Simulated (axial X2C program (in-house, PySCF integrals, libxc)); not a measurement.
# Run report: TeFe, relativistic diatomic calculation

System: TeFe, single determinant with Ω = 3 (not the lowest found).
Method: PBE0, two-component X2C with atomic mean-field Coulomb and Gaunt terms, Te dyall-cv3z, Fe dyall-cv3z (cores contracted) (axial X2C program (in-house, PySCF integrals, libxc)).

Input file:
```
{"zs": [52, 26], "q": 0, "bas": ["dyall-cv3z", "dyall-cv3z"], "levels": ["PBE0", "HF", "B3LYP"], "cc": true, "r0": 2.37, "thr": -1.0, "nmax": 90, "npts": 10, "nst": 2, "ntry": 6}
```

The line is the task of a batch: nuclear charges, charge, bases, the levels to run, a first guess of the distance and further settings. This report covers PBE0 with spin-orbit coupling. The log is that of the reference distance 2.329 Å.

Launched within a batch (the task file carries these settings):
```bash
python <driver script> task.json out
```

Log:
```
two-component X2C + atomic mean field  PBE0
basis functions 232  fitting functions 1228  grid points 5798
iter        total energy     max residual
   1      -8062.161387802     4.02e+00
   2      -8062.753401396     9.41e-02
   3      -8062.758108861     7.79e-02
   4      -8062.760225948     3.83e-02
   5      -8062.760355046     2.32e-02
   6      -8062.760662393     1.81e-03
   7      -8062.760669547     6.78e-04
   8      -8062.760671152     1.35e-04
   9      -8062.760671711     1.54e-04
  10      -8062.760672002     7.94e-05
  11      -8062.760672025     1.23e-05
  12      -8062.760672031     1.35e-05
converged
one-electron -11685.79290841  Coulomb 3553.51983004  exact exchange -57.39473136  xc functional -175.89275441  nuclear repulsion 307.19089273  atomic mean-field constant -4.39100063
```

The points of the curve:

| R (Å) | E (hartree) | dipole (D; origin at the first atom, positive when the second is positive) | highest filled (eV) | lowest empty (eV) |
| --- | --- | --- | --- | --- |
| 2.189 | −8062.749933 | 4.44 | −5.41 | −2.90 |
| 2.259 | −8062.757133 | 4.58 | −5.45 | −3.00 |
| 2.329 | −8062.760672 | 4.68 | −5.48 | −3.10 |
| 2.410 | −8062.761342 | 4.77 | −5.52 | −3.20 |
| 2.492 | −8062.759326 | 4.82 | −5.55 | −3.29 |

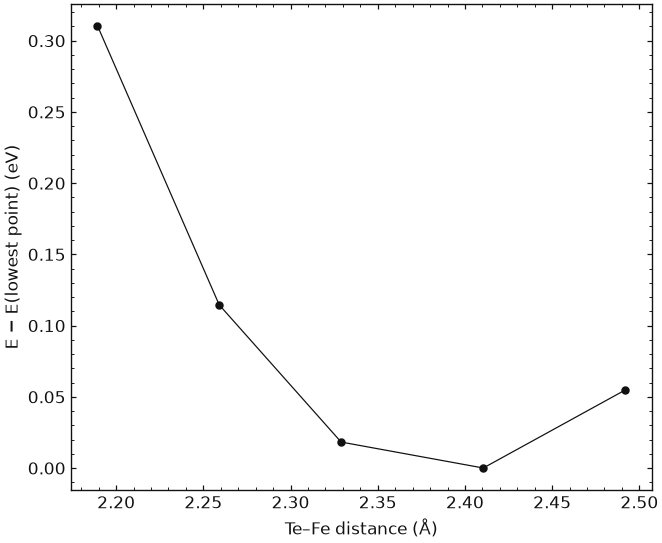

Figure 1. Energy at 5 bond lengths, for one set of occupations held fixed; the line joins the points. A polynomial of degree 3 through 5 points gives rₑ = 2.386 Å, ωₑ = 290.1 cm⁻¹ and Bₑ = 0.07571 cm⁻¹. The minimum lies 2.00 eV below Te + Fe, each computed as one determinant at the same level.

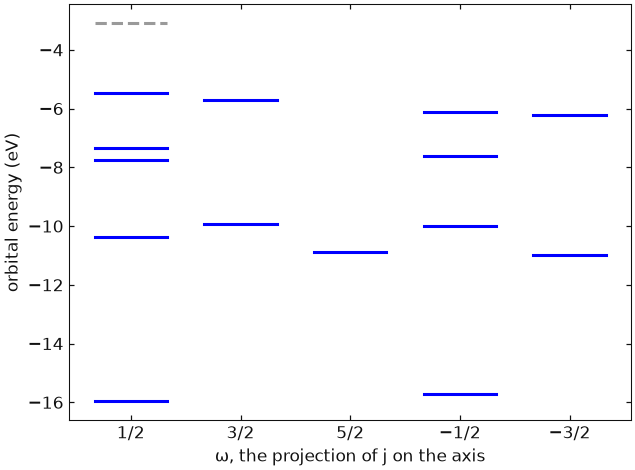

Figure 2. Orbital energies near the frontier at 2.33 Å, filled (solid) and empty (dashed). The highest filled spinor (1/2; 63 % Te p, 22 % Fe d) lies at −5.48 eV, the lowest empty one (1/2; 40 % Fe p, 29 % Fe s) at −3.10 eV.

Key numbers:

- outcome: converged
- bond length rₑ: 2.386 Å
- ωₑ: 290.1 cm⁻¹
- energy at the minimum: −8062.76147 hartree
- depth below the fragments: 2.00 eV
- hardware: 1 thread of Arm Neoverse V2, 24 GiB of memory available, shared host
- wall time: 10 s
- peak memory: 0.97 GiB

Remarks:

To bear in mind: 5 of the 10 points asked for were kept.
